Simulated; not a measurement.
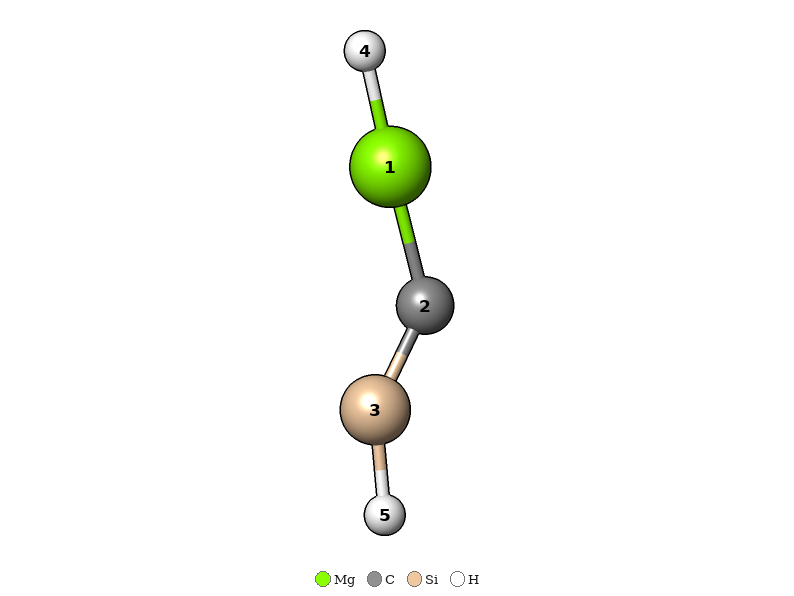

Atoms carry their numbers in the input. The geometry was computed by an optimisation with PBE-D4/def2-SVP. No frequency run is at hand to confirm it as a minimum.

List the bonds and their lengths.

```json
{"bond": "Mg1–C2", "length (Å)": "2.057"}
{"bond": "Mg1–H4", "length (Å)": "1.705"}
{"bond": "C2–Si3", "length (Å)": "1.670"}
{"bond": "Si3–H5", "length (Å)": "1.506"}
```

Cost: the calculation behind this (5 atoms in its input) took 9 s on 2 threads of Arm Neoverse V1. The host was shared, and the program was a development build.
